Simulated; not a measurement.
# Layer-resolved density of states of 1T-HgF₂ monolayer

The density of states of 1T-HgF₂ monolayer, projected onto the atoms of each layer (PBE-D3(BJ), 18 × 18 k-points in the plane). Symbols along the top name the layers, the dashed line is the valence edge. The brightest or darkest 1 % of values share one colour.

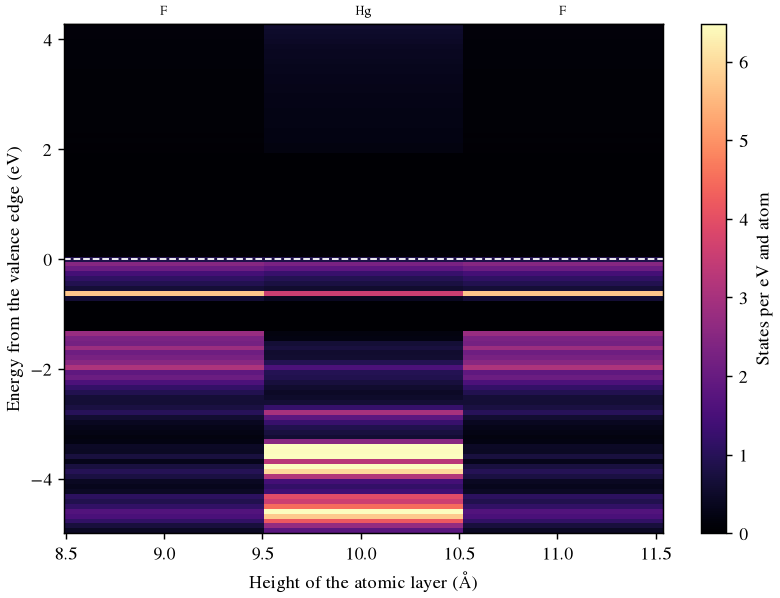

On this mesh of k-points the gap is 1.86 eV, and no layer has states in it. In the top 1 eV of the valence band the F layers at 9.0 and 11.0 Å have the most states per atom (1.32 per eV), in the lowest 1 eV of the conduction band the Hg layer at 10.0 Å (0.21). Only some of the empty bands were computed, so the map stops below the last of them and may lack states near its top. Spin–orbit coupling is left out. The sheet is a model: the run doesn't tell whether it can be made.

The run (SCF, bands and DOS, PBE-D3(BJ), HgF2, 3 atoms, k-mesh 18×18×1, cutoff 420 eV) took 8.6 s on 2 threads of Intel Xeon Platinum 8488C (Sapphire Rapids), shared host.
